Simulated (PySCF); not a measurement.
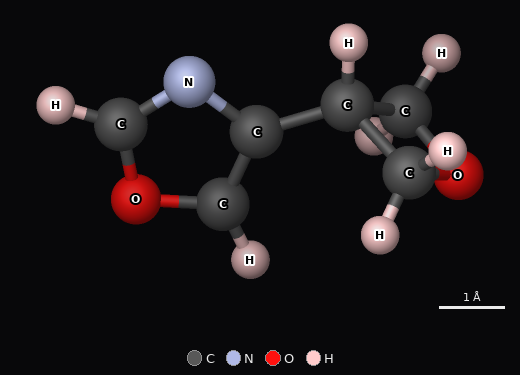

*The structure as given in the input (ball-and-stick view, seen at a tilt).*

Bond lengths as drawn: C–C 1.37 to 1.54 Å, C–H 1.07 to 1.09 Å, C–N 1.29 to 1.37 Å and C–O 1.34 to 1.43 Å.

# NMR shielding calculation of C₆H₇NO₂

- system: C₆H₇NO₂, SMILES c1nc(C2COC2)co1
- method: GIAO PBE0/pcSseg-1 NMR shielding, non-relativistic, gas phase (PySCF 2.14.0)

The geometry comes from this level: GFN2-xTB. Figures and captions count atoms from 1; the log counts them from 0 in places.

**Input**
```
{"job": {"kind": "nmr", "xc": "PBE0", "basis": "pcSseg-1", "pop": false}, "charge": 0, "multiplicity": 1}
C      2.774555    -0.062740     0.569227
N      1.689383     0.451060     1.040870
C      0.699572     0.048332     0.181106
C     -0.714641     0.437815     0.378987
C     -1.451093     0.997593    -0.852037
O     -2.362002    -0.100998    -0.861782
C     -1.757591    -0.691458     0.288388
C      1.276649    -0.713935    -0.793422
O      2.601434    -0.782581    -0.542210
H      3.758050     0.039284     0.981252
H     -0.787793     1.054754     1.273074
H     -0.857814     1.043654    -1.769664
H     -1.964353     1.950010    -0.695977
H     -1.352726    -1.684127     0.071985
H     -2.454708    -0.752087     1.128267
H      0.895480    -1.225633    -1.652302
```

The first line tells a small driver script what to run in PySCF; the rest is the geometry in Å.

Machine: 1 CPU thread, shared host.

Launched with:
```bash
OMP_NUM_THREADS=1 python <driver script> task.json out
```

**What the program printed**
```
coarse grid: 14096 points
cycle   1  E = -437.2794713497  dE =  1.863e+00  |g| = 6.845e-01  |ddm| = 3.757e+00
cycle   2  E = -437.1838479464  dE =  9.562e-02  |g| = 1.009e+00  |ddm| = 1.405e+00
cycle   3  E = -437.3686862163  dE = -1.848e-01  |g| = 7.288e-02  |ddm| = 8.684e-01
cycle   4  E = -437.3695047220  dE = -8.185e-04  |g| = 3.413e-02  |ddm| = 6.610e-02
cycle   5  E = -437.3697082138  dE = -2.035e-04  |g| = 1.165e-02  |ddm| = 2.782e-02
cycle   6  E = -437.3697297965  dE = -2.158e-05  |g| = 3.605e-03  |ddm| = 7.882e-03
cycle   7  E = -437.3697322765  dE = -2.480e-06  |g| = 1.067e-03  |ddm| = 3.462e-03
final grid: 138264 points
cycle   8  E = -437.4444522031  dE = -2.149e-05  |g| = 1.600e-02  |ddm| = 3.402e-02
cycle   9  E = -437.4443523062  dE =  9.990e-05  |g| = 2.795e-02  |ddm| = 2.823e-02
cycle  10  E = -437.4444978908  dE = -1.456e-04  |g| = 3.103e-03  |ddm| = 1.989e-02
cycle  11  E = -437.4445000230  dE = -2.132e-06  |g| = 5.286e-04  |ddm| = 2.687e-03
cycle  12  E = -437.4445000753  dE = -5.225e-08  |g| = 1.464e-04  |ddm| = 5.524e-04
cycle  13  E = -437.4445000794  dE = -4.191e-09  |g| = 3.513e-05  |ddm| = 1.381e-04
cycle  14  E = -437.4445000796  dE = -2.046e-10  |g| = 1.499e-05  |ddm| = 4.025e-05
```

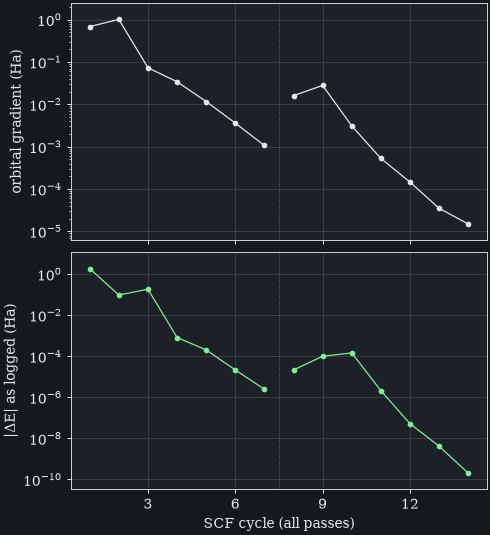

*Convergence of the self-consistent field: orbital gradient and size of the energy change against the SCF cycle. The dotted line marks the change from a coarse to the final integration grid.*

The first 7 cycles use a coarse grid, the final grid takes over at cycle 8, and the field converges after 14 cycles in all.

```
converged SCF energy = -437.4445000796

GIAO shielding tensors (ppm)
atom      isotropic    diamagn.    paramagn.     s11        s22        s33       span
  0 C       32.778     255.070    -222.292    -40.064     48.478     89.919    129.983
  1 N      -37.562     326.396    -363.958   -225.730    -99.011    212.056    437.786
  2 C       31.408     253.339    -221.931    -50.043     28.204    116.063    166.106
  3 C      150.388     242.426     -92.038    137.956    151.827    161.382     23.426
  4 C      103.085     248.080    -144.995     79.244     87.314    142.698     63.454
  5 O      334.422     397.191     -62.769    264.023    369.179    370.063    106.040
  6 C      103.116     247.985    -144.869     79.282     87.318    142.747     63.465
  7 C       46.212     258.783    -212.570    -33.567     53.991    118.212    151.779
  8 O        8.051     398.714    -390.662   -148.618    -48.190    220.961    369.579
  9 H       24.088      28.273      -4.184     20.177     25.061     27.027      6.850
 10 H       27.509      30.374      -2.865     22.012     29.067     31.447      9.435
 11 H       27.054      30.777      -3.722     24.727     26.662     29.774      5.047
 12 H       26.350      29.327      -2.976     23.940     25.553     29.557      5.617
 13 H       27.051      30.835      -3.784     24.726     26.653     29.773      5.047
 14 H       26.349      29.394      -3.045     23.940     25.549     29.558      5.618
 15 H       23.493      33.237      -9.744     21.023     22.588     26.868      5.844
```

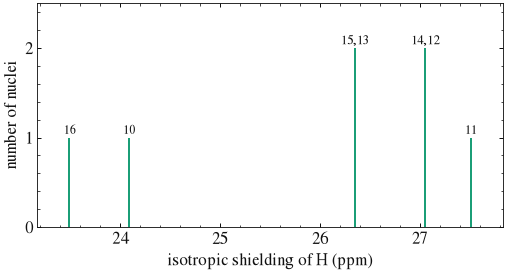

*Isotropic shieldings of the hydrogen nuclei in this fixed geometry, labelled by atom number; shielding grows to the right, so chemical shift grows to the left.*

The least shielded is H16 (23.5 ppm), the most shielded H11 (27.5 ppm).

**Results in brief**

- outcome: converged
- total energy: −437.444500 hartree
- HOMO: −7.21 eV
- LUMO: −0.32 eV
- dipole moment: 1.27 D
- isotropic shielding, C: 31.4 to 150.4 ppm
- isotropic shielding, N: −37.6 ppm
- isotropic shielding, O: 8.1 to 334.4 ppm
- isotropic shielding, H: 23.5 to 27.5 ppm
- wall time: 25 s
- peak memory: 0.85 GiB

Hardware: one thread of Arm Neoverse V1. The machine was shared with other jobs.
